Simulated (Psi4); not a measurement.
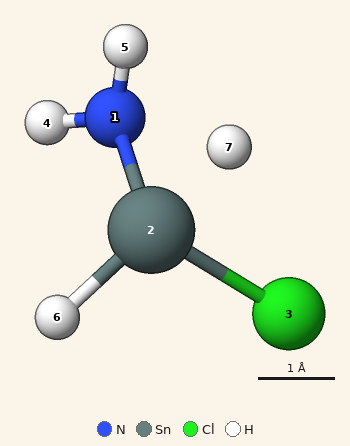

**Figure 1.** The structure (ball-and-stick view, seen at a tilt; atoms are numbered from 1 in the order of the input). Sticks mark near contacts.

## Single-point calculation of SnNH$_{4}$Cl (part 1 of 2)

System: SnNH$_{4}$Cl.
Method: PBE0/def2-TZVP, UKS, dispersion D4, core potentials def2 (Psi4 1.11).

## Input file (calc.py)
```python
import psi4

psi4.set_memory('1600 MB')
psi4.set_num_threads(1)
psi4.set_output_file('output.dat', False)

molecule = psi4.geometry("""
0 1
N     -2.132922    -0.320431    -0.191337
Sn    -0.597822    -0.258931     1.092963
Cl    -0.313722    -2.433831     1.894863
H     -2.963622     0.185169     0.077363
H     -1.916522    -0.135131    -1.159137
H     -0.987322     0.676469     2.458463
H      2.012400     0.416800    -0.355700
units angstrom
symmetry c1
""")

psi4.set_options({
    'basis': 'def2-TZVP',
    'reference': 'uks',
    'guess_mix': True,
})

psi4.set_options({'reference': 'uhf', 'stability_analysis': 'follow', 'max_attempts': 5})
psi4.energy("scf")
psi4.set_options({'reference': 'uks', 'stability_analysis': 'none', 'guess': 'read', 'guess_mix': False})

e_tot, wfn = psi4.energy("pbe0-d4", return_wfn=True)
print(f'pbe0-d4 energy: {e_tot:.10f} Eh')
```

Launch command:
```bash
python calc.py
```

## Log
```
Psi4 1.11 release

   => Loading Basis Set <=

    Name: DEF2-TZVP
    Role: ORBITAL
    Keyword: BASIS

    !!!  WARNING: ECP capability is in beta. Please check occupations closely.  !!!

         ---------------------------------------------------------
                                   SCF
                              UHF Reference
                        1 Threads,   1525 MiB Core
         ---------------------------------------------------------

  ==> Geometry <==

    Molecular point group: c1
    Full point group: C1

    Geometry (in Angstrom), charge = 0, multiplicity = 1:

       Center              X                  Y                   Z               Mass
    ------------   -----------------  -----------------  -----------------  -----------------
         N           -1.459702136067     0.370637182929    -1.322935521573    14.003074004430
         SN           0.075397863933     0.432137182929    -0.038635521573   119.902201630000
         CL           0.359497863933    -1.742762817071     0.763264478427    34.968852682000
         H           -2.290402136067     0.876237182929    -1.054235521573     1.007825032230
         H           -1.243302136067     0.555937182929    -2.290735521573     1.007825032230
         H           -0.314102136067     1.367537182929     1.326864478427     1.007825032230
         H            2.685619863933     1.107868182929    -1.487298521573     1.007825032230

  Running in c1 symmetry.

  Rotational constants: A =      0.27278  B =      0.08978  C =      0.07350 [cm^-1]
  Rotational constants: A =   8177.81352  B =   2691.65061  C =   2203.56281 [MHz]
  Nuclear repulsion =  182.724762297432875

  Charge       = 0
  Multiplicity = 1
  Electrons    = 50
  Nalpha       = 25
  Nbeta        = 25

  ==> Algorithm <==

  SCF Algorithm Type is DF.
  DIIS enabled.
  MOM disabled.
  Fractional occupation disabled.
  Guess Type is SAD.
  Energy threshold   = 1.00e-06
  Density threshold  = 1.00e-06
  Integral threshold = 1.00e-12

  ==> Primary Basis <==

  Basis Set: DEF2-TZVP
    Blend: DEF2-TZVP
    Number of shells: 56
    Number of basis functions: 142
    Number of Cartesian functions: 161
    Spherical Harmonics?: true
    Max angular momentum: 3

  Core potential: DEF2-TZVP
    Number of shells: 4
    Number of ECP primitives: 18
    Number of ECP core electrons: 28
    Max angular momentum: 3

   => Loading Basis Set <=

    Name: (DEF2-TZVP AUX)
    Role: JKFIT
    Keyword: DF_BASIS_SCF

  ==> Integral Setup <==

  DFHelper Memory: AOs need 0.078 GiB; user supplied 1.118 GiB.
  SCF_SUBTYPE=INCORE selected. In-core MEM_DF algorithm will be used.
  Using in-core AOs.

  ==> MemDFJK: Density-Fitted J/K Matrices <==

    J tasked:                   Yes
    K tasked:                   Yes
    wK tasked:                   No
    Memory [MiB]:              1144
    Algorithm:                 Core
    Schwarz Cutoff:           1E-12
    Mask sparsity (%):       4.2849
    Fitting Condition:        1E-10

   => Auxiliary Basis Set <=

  Basis Set: (DEF2-TZVP AUX)
    Blend: DEF2-UNIVERSAL-JKFIT
    Number of shells: 133
    Number of basis functions: 495
    Number of Cartesian functions: 637
    Spherical Harmonics?: true
    Max angular momentum: 5

  Minimum eigenvalue in the overlap matrix is 2.1637239285E-03.
  Reciprocal condition number of the overlap matrix is 3.5144840442E-04.
    Using symmetric orthogonalization.

  ==> Pre-Iterations <==

  SCF Guess: Superposition of Atomic Densities via on-the-fly atomic UHF (no occupation information).

 WARNING: Atomic UHF is not converging! Try casting from a smaller basis or call Rob at CCMST.
   -------------------------
    Irrep   Nso     Nmo
   -------------------------
     A        142     142
   -------------------------
    Total     142     142
   -------------------------

  ==> Iterations <==

                           Total Energy        Delta E     RMS |[F,P]|

   @DF-UHF iter SAD:  -727.63358335491478   -7.27634e+02   0.00000e+00
  Mixing beta HOMO/LUMO orbitals (25,26)
   @DF-UHF iter   1:  -729.34818636963962   -1.71460e+00   4.68591e-03 DIIS/ADIIS
   @DF-UHF iter   2:  -729.06355283803362    2.84634e-01   5.78561e-03 DIIS/ADIIS
   @DF-UHF iter   3:  -729.14618322498075   -8.26304e-02   6.45767e-03 DIIS/ADIIS
   @DF-UHF iter   4:  -729.54230198680216   -3.96119e-01   1.04622e-03 DIIS/ADIIS
   @DF-UHF iter   5:  -729.57088195119968   -2.85800e-02   3.69810e-04 DIIS/ADIIS
   @DF-UHF iter   6:  -729.58186685114583   -1.09849e-02   3.29203e-04 DIIS/ADIIS
   @DF-UHF iter   7:  -729.58984588497617   -7.97903e-03   3.28013e-04 DIIS/ADIIS
   @DF-UHF iter   8:  -729.59252096454247   -2.67508e-03   3.28546e-04 DIIS/ADIIS
   @DF-UHF iter   9:  -729.60268576960061   -1.01648e-02   3.00457e-04 DIIS/ADIIS
   @DF-UHF iter  10:  -729.60940460038296   -6.71883e-03   3.63829e-04 DIIS/ADIIS
   @DF-UHF iter  11:  -729.61411806978651   -4.71347e-03   1.82327e-04 DIIS/ADIIS
   @DF-UHF iter  12:  -729.61592893842862   -1.81087e-03   4.96064e-05 DIIS
   @DF-UHF iter  13:  -729.61601760706151   -8.86686e-05   2.88988e-05 DIIS
   @DF-UHF iter  14:  -729.61606150818557   -4.39011e-05   1.96128e-05 DIIS
   @DF-UHF iter  15:  -729.61608776014521   -2.62520e-05   5.86793e-06 DIIS
   @DF-UHF iter  16:  -729.61609034979267   -2.58965e-06   2.12572e-06 DIIS
   @DF-UHF iter  17:  -729.61609055205770   -2.02265e-07   1.35665e-06 DIIS
   @DF-UHF iter  18:  -729.61609067982033   -1.27763e-07   3.04183e-07 DIIS
  Energy and wave function converged.

    Wavefunction stable under totally symmetric rotations.
    Lowest totally symmetric eigenvalue: 0.129525
    Lowest UHF->UHF stability eigenvalues:
       A 0.129525

    Stability analysis over.

  ==> Post-Iterations <==

   @Spin Contamination Metric:   8.644501581E-01
   @S^2 Expected:                0.000000000E+00
   @S^2 Observed:                8.644501581E-01
   @S   Expected:                0.000000000E+00
   @S   Observed:                0.000000000E+00

    Orbital Energies [Eh]
    ---------------------

    Alpha Occupied:

       1A   -104.802862     2A    -15.550531     3A    -10.531719
       4A     -7.998135     5A     -7.997558     6A     -7.996103
       7A     -5.892477     8A     -4.085230     9A     -4.082451
      10A     -4.080540    11A     -1.359295    12A     -1.354755
      13A     -1.349184    14A     -1.347120    15A     -1.345475
      16A     -1.115664    17A     -1.048057    18A     -0.656553
      19A     -0.639603    20A     -0.514495    21A     -0.499481
      22A     -0.475763    23A     -0.446371    24A     -0.439829
      25A     -0.404299

    Alpha Virtual:

      26A      0.013517    27A      0.088859    28A      0.099178
      29A      0.144188    30A      0.170127    31A      0.188480
      32A      0.226776    33A      0.233731    34A      0.259703
      35A      0.315779    36A      0.325296    37A      0.336477
      38A      0.370684    39A      0.389869    40A      0.411088
      41A      0.432403    42A      0.495298    43A      0.518554
      44A      0.548993    45A      0.558600    46A      0.566951
      47A      0.575797    48A      0.592500    49A      0.653780
      50A      0.668834    51A      0.686196    52A      0.697750
      53A      0.710414    54A      0.721574    55A      0.750548
      56A      0.773606    57A      0.877073    58A      0.903496
      59A      0.935091    60A      0.972147    61A      0.986570
      62A      1.042741    63A      1.101360    64A      1.122934
      65A      1.168457    66A      1.213739    67A      1.253117
      68A      1.296054    69A      1.341375    70A      1.358785
      71A      1.385280    72A      1.416527    73A      1.438069
      74A      1.531441    75A      1.571106    76A      1.616981
      77A      1.623516    78A      1.658873    79A      1.773000
      80A      1.833120    81A      1.952581    82A      1.961627
      83A      1.985300    84A      2.138638    85A      2.144252
      86A      2.177709    87A      2.212313    88A      2.222552
      89A      2.242052    90A      2.257932    91A      2.272409
      92A      2.357358    93A      2.407859    94A      2.420292
      95A      2.431304    96A      2.434021    97A      2.473680
      98A      2.495997    99A      2.515088   100A      2.533548
     101A      2.555387   102A      2.559059   103A      2.588318
     104A      2.606215   105A      2.612329   106A      2.645799
     107A      2.662734   108A      2.690514   109A      2.758636
     110A      2.778012   111A      2.783510   112A      2.854366
     113A      2.885390   114A      2.928426   115A      2.954602
     116A      3.118281   117A      3.140466   118A      3.391451
     119A      3.501634   120A      4.010325   121A      4.430953
     122A      4.487100   123A      4.654405   124A      4.701097
     125A      4.770406   126A      5.110160   127A      5.117754
     128A      5.190903   129A      5.346513   130A      5.505337
     131A      5.747811   132A      6.106756   133A     11.523009
     134A     11.524944   135A     11.694096   136A     25.696101
     137A     32.936593   138A     36.973431   139A     37.455769
     140A     37.509496   141A     37.679482   142A    114.076536

    Beta Occupied:

       1A   -104.804015     2A    -15.553975     3A    -10.532856
       4A     -8.000862     5A     -7.998331     6A     -7.998160
       7A     -5.897080     8A     -4.089816     9A     -4.084972
      10A     -4.082107    11A     -1.362092    12A     -1.358057
      13A     -1.354991    14A     -1.349976    15A     -1.349164
      16A     -1.126668    17A     -1.056741    18A     -0.675429
      19A     -0.659101    20A     -0.529823    21A     -0.495126
      22A     -0.461400    23A     -0.442803    24A     -0.423082
      25A     -0.338276

    Beta Virtual:

      26A      0.050378    27A      0.077735    28A      0.087726
      29A      0.141238    30A      0.166026    31A      0.171181
      32A      0.216469    33A      0.219963    34A      0.246306
      35A      0.304260    36A      0.312871    37A      0.329679
      38A      0.359431    39A      0.394421    40A      0.421819
      41A      0.486052    42A      0.507891    43A      0.510103
      44A      0.545396    45A      0.555877    46A      0.560835
      47A      0.571981    48A      0.585411    49A      0.651945
      50A      0.662861    51A      0.682060    52A      0.690255
      53A      0.706181    54A      0.707647    55A      0.745085
      56A      0.769263    57A      0.860063    58A      0.893505
      59A      0.920008    60A      0.961664    61A      0.968624
      62A      1.032591    63A      1.092498    64A      1.108999
      65A      1.157839    66A      1.199701    67A      1.244359
      68A      1.284402    69A      1.333345    70A      1.348007
      71A      1.370423    72A      1.410548    73A      1.436116
      74A      1.524313    75A      1.570365    76A      1.654925
      77A      1.734610    78A      1.737290    79A      1.814640
      80A      1.874897    81A      1.942866    82A      1.956994
      83A      1.977728    84A      2.137740    85A      2.142442
      86A      2.175802    87A      2.209504    88A      2.219451
      89A      2.239753    90A      2.254972    91A      2.270518
      92A      2.352413    93A      2.405865    94A      2.417406
      95A      2.429421    96A      2.432475    97A      2.471078
      98A      2.495743    99A      2.513657   100A      2.530862
     101A      2.552144   102A      2.579165   103A      2.601520
     104A      2.605669   105A      2.620512   106A      2.651138
     107A      2.671221   108A      2.697644   109A      2.757769
     110A      2.774589   111A      2.779985   112A      2.850471
     113A      2.883594   114A      2.925178   115A      2.950888
     116A      3.112118   117A      3.134910   118A      3.389201
     119A      3.499100   120A      4.001001   121A      4.427245
     122A      4.481247   123A      4.650355   124A      4.697636
     125A      4.768432   126A      5.106144   127A      5.113262
     128A      5.183681   129A      5.342894   130A      5.499446
     131A      5.746005   132A      6.105254   133A     11.521520
     134A     11.523942   135A     11.691648   136A     25.694599
     137A     32.934380   138A     36.972522   139A     37.451258
     140A     37.508994   141A     37.678550   142A    114.076376

    Final Occupation by Irrep:
              A
    DOCC [    25 ]
    SOCC [     0 ]
    NA   [    25 ]
    NB   [    25 ]

  @DF-UHF Final Energy:  -729.61609067982033

   => Energetics <=

    Nuclear Repulsion Energy =            182.7247622974328749
    One-Electron Energy =               -1452.6433649522277847
    Two-Electron Energy =                 540.3025119749746636
    Total Energy =                       -729.6160906798203314

  UHF NO Occupations:
  HONO-2 :   23  A 1.9993458
  HONO-1 :   24  A 1.9984990
  HONO-0 :   25  A 1.3760244
  LUNO+0 :   26  A 0.6239756
  LUNO+1 :   27  A 0.0015010
  LUNO+2 :   28  A 0.0006542
  LUNO+3 :   29  A 0.0004270

Computation Completed

Properties will be evaluated at   0.000000,   0.000000,   0.000000 [a0]

Properties computed using the SCF density matrix

 Multipole Moments:

 ------------------------------------------------------------------------------------
     Multipole            Electronic (a.u.)      Nuclear  (a.u.)        Total (a.u.)
 ------------------------------------------------------------------------------------

 L = 1.  Multiply by 2.5417464519 to convert [e a0] to [Debye]
 Dipole X            :          6.6046388           -6.8216936           -0.2170549
 Dipole Y            :         27.0784609          -25.7341200            1.3443409
 Dipole Z            :          0.7156683           -1.2102545           -0.4945861
 Magnitude           :                                                    1.4487859

 ------------------------------------------------------------------------------------

	total time  =         14 seconds =       0.23 minutes

   => Loading Basis Set <=

    Name: DEF2-TZVP
    Role: ORBITAL
    Keyword: BASIS

    !!!  WARNING: ECP capability is in beta. Please check occupations closely.  !!!

   => PBE0-D4(BJ,EEQ)ATM: Empirical Dispersion <=

        a1 =       0.400856
        a2 =       5.029288
       alp =      16.000000
        s6 =       1.000000
        s8 =       1.200655
        s9 =       1.000000
        ga =       3.000000
        gc =       2.000000
        wf =       6.000000
```

Timing: the Psi4 run behind this (7 atoms in its input) took 33 s on one thread of AMD EPYC 7R43 (Zen 3). The host was shared with other jobs, which can slow a run.
